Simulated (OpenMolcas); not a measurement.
**One shape, several levels: BCl2 (SMILES Cl[B]Cl)**

Aim: a comparison of 5 runs (UB3LYP/6-31G*, U-revPBE/def2-TZVP, UBHLYP/def2-TZVP, UM06-2X/def2-TZVP, USVWN5/def2-TZVP) of BCl2. 

The results are computed with OpenMolcas 26.06.

## 1. Starting point

BCl2 has 3 atoms, charge 0, and is taken as a doublet. SMILES: `Cl[B]Cl`. The B2–Cl3 distance was set to 2.579 Å, away from the relaxed value.

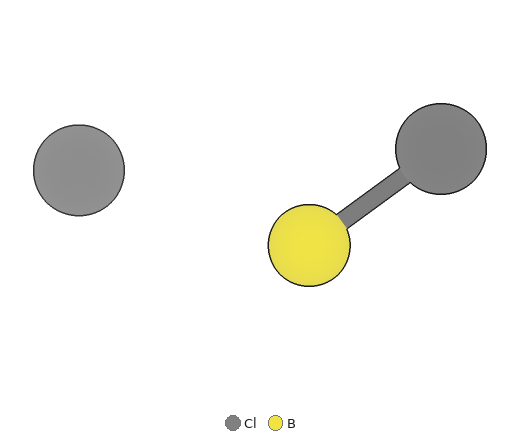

The structure, seen from a chosen angle (chlorine grey, boron yellow).

## 2. A single-point energy at UB3LYP/6-31G(d) (spherical functions) (run 1)

Input file test.input:

```
>>> EXPORT MOLCAS_PRINT=2

&GATEWAY
  BasLib=$CurrDir
  Coord
  3
  angstrom
  Cl       0.098814      -2.306260      -0.205288
  B       -0.736586      -0.830960      -0.492188
  Cl       0.081500       1.511100       0.213700
  Basis=6-31Gs
  Group=NoSym

&SEWARD
  GridInput
  Grid=UltraFine
  End of Grid

&SCF
  UHF
  Spin=2
  KSDFT=B3LYP
  Thresholds=1e-10 1e-07 1e-07 1e-05
  PrOrbitals=1 1
```

The basis set 6-31G* is read from a file made from the Basis Set Exchange's data (not shown).

Launch:

```bash
$ export MOLCAS_MEM=1860
$ pymolcas test.input > test.log
```

Log:

```text
--- Start Module: gateway ---
[...]
--- Stop Module: gateway /rc=_RC_ALL_IS_WELL_ ---
--- Start Module: seward ---
[...]
      Basis functions           50
--- Stop Module: seward /rc=_RC_ALL_IS_WELL_ ---
--- Start Module: scf ---
[...]
       Convergence after  18 Iterations
[...]
::    Total KS-DFT energy                            -945.1569958097
[...]
      Total spin, S                                     0.5110865591
[...]
      Total electronic charge=   39.000000
      Total            charge=   -0.000000
[...]
      Dipole Moment (debye):
      Origin of the operator (angstrom)=   -0.0223   -0.4565   -0.0633
                   X= -5.2516E-01               Y= -4.0037E+00               Z= -7.3370E-01           Total=  4.1041E+00
      Quadrupole Moment (debye*angstrom):
[...]
--- Stop Module: scf /rc=_RC_ALL_IS_WELL_ ---
[...]
```

Wall time 11 s (1 thread of Arm Neoverse V1, shared host); peak memory 0.38 GiB.

## 3. A single-point energy at U-revPBE/def2-TZVP (run 2)

Input file test.inp:

```
* BCl2 Kohn-Sham DFT

&GATEWAY
 BasLib=$CurrDir
 Coord
 3
 bohr
 Cl     0.18673140    -4.35819977    -0.38793810
 B     -1.39194581    -1.57028682    -0.93010052
 Cl     0.15401268     2.85556515     0.40383447
 Basis=def2-TZVP
 Group=NoSym

&SEWARD
 GridInput
 Grid=UltraFine
 End of Grid

&SCF
 UHF
 Spin=2
 KSDFT=revPBE
 Thresholds=1e-10 1e-07 1e-07 1e-05
 PrOrbitals=1
```

The basis set def2-TZVP is read from a file made from the Basis Set Exchange's data (not shown).

Launch:

```bash
$ export MOLCAS_MEM=1860
$ pymolcas test.inp > test.log
```

Log:

```text
--- Start Module: gateway ---
[...]
--- Stop Module: gateway /rc=_RC_ALL_IS_WELL_ ---
--- Start Module: seward ---
[...]
      Basis functions          105
--- Stop Module: seward /rc=_RC_ALL_IS_WELL_ ---
[...]
--- Start Module: scf ---
[...]
       Convergence after  19 Iterations
[...]
::    Total KS-DFT energy                            -945.0350716898
[...]
      Total spin, S                                     0.5064821899
[...]
      Total electronic charge=   39.000000
      Total            charge=   -0.000000
[...]
      Dipole Moment (debye):
      Origin of the operator (angstrom)=   -0.0223   -0.4565   -0.0633
                   X= -2.8320E-01               Y= -4.0086E+00               Z= -6.0321E-01           Total=  4.0636E+00
      Quadrupole Moment (debye*angstrom):
[...]
--- Stop Module: scf /rc=_RC_ALL_IS_WELL_ ---
[...]
```

Wall time 37 s (1 thread of Arm Neoverse V1, shared host); peak memory 0.6 GiB.

Runs 3 to 4 aren't shown in full; the table further down has their settings and results.

## 4. The energy at USVWN5/def2-TZVP (run 5)

Input file calc.inp:

```
&gateway
baslib=$CurrDir
coord
3
bohr
Cl     0.18673140    -4.35819977    -0.38793810
B     -1.39194581    -1.57028682    -0.93010052
Cl     0.15401268     2.85556515     0.40383447
basis=def2-TZVP
group=NoSym
&seward
gridinput
Grid=UltraFine
End of Grid
&scf
uhf
spin=2
ksdft=SVWN5
thresholds=1e-10 1e-07 1e-07 1e-05
prorbitals=1 1
```

The basis set def2-TZVP is read from a file made from the Basis Set Exchange's data (not shown).

Launch:

```bash
$ export MOLCAS_MEM=1860
$ pymolcas calc.inp > calc.log
```

Log:

```text
--- Start Module: gateway ---
[...]
--- Stop Module: gateway /rc=_RC_ALL_IS_WELL_ ---
--- Start Module: seward ---
[...]
      Basis functions          105
--- Stop Module: seward /rc=_RC_ALL_IS_WELL_ ---
[...]
--- Start Module: scf ---
[...]
       Convergence after  20 Iterations
[...]
::    Total KS-DFT energy                            -941.9545185772
[...]
      Total spin, S                                     0.5027116021
[...]
      Total electronic charge=   39.000000
      Total            charge=   -0.000000
[...]
      Dipole Moment (debye):
      Origin of the operator (angstrom)=   -0.0223   -0.4565   -0.0633
                   X= -2.5272E-01               Y= -4.0678E+00               Z= -5.9334E-01           Total=  4.1186E+00
      Quadrupole Moment (debye*angstrom):
[...]
--- Stop Module: scf /rc=_RC_ALL_IS_WELL_ ---
[...]
```

It took 27 s on 1 thread of Arm Neoverse V1, shared host; peak memory 0.6 GiB.

## 5. The series

| run | level | energy (Eh) | dipole moment (D) | HOMO energy (eV) | LUMO energy (eV) | wall time |
| --- | --- | --- | --- | --- | --- | --- |
| 1 | UB3LYP/6-31G* (spherical functions) | -945.156996 | 4.10 | -7.72 | -4.64 | 11 s |
| 2 | U-revPBE/def2-TZVP | -945.035072 | 4.06 | -6.70 | -5.18 | 37 s |
| 3 | UBHLYP/def2-TZVP | -945.184470 | 4.02 | -9.33 | -3.48 | 40 s |
| 4 | UM06-2X/def2-TZVP | -945.155551 | 4.37 | -9.12 | -3.63 | 58 s |
| 5 | USVWN5/def2-TZVP | -941.954519 | 4.12 | -6.74 | -5.59 | 27 s |

## 6. What came out

| quantity | value |
| --- | --- |
| run 5: total energy | -941.95452 Eh |
| run 5: dipole moment | 4.12 D |
| run 5: HOMO energy (highest over α and β) | -6.74 eV |
| run 5: LUMO energy (lowest over α and β) | -5.59 eV |
| run 5: ⟨S²⟩ | 0.755 |

In words: The dipole moment (its size) runs from 4.02 D (UBHLYP/def2-TZVP) to 4.37 D (UM06-2X/def2-TZVP). Totals of different functionals can't be ranked against each other. All runs together took 2.9 min, the longest 58 s.
